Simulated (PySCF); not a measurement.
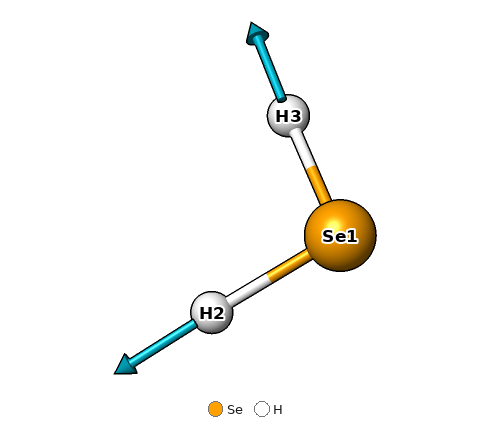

The arrows show one normal mode. Harmonic vibrations computed with RKS-based PBE0, Se def2-TZVP, H def2-TZVP; non-relativistic; density fitting (PySCF 2.14.0) at a stationary point of the same level.

### Describe the motion.

Mostly in-phase stretching of 2 Se–H bonds.

### At what wavenumber does it lie?

2455 cm⁻¹, symmetry a1 in C2v, infrared intensity 7.0 km/mol; it is mode 2 of 3 counted from the lowest.

The PySCF run behind this (3 atoms in its input) took 8.8 s of wall time on 2 threads of Arm Neoverse N1. The host was shared with other jobs, which can slow a run.
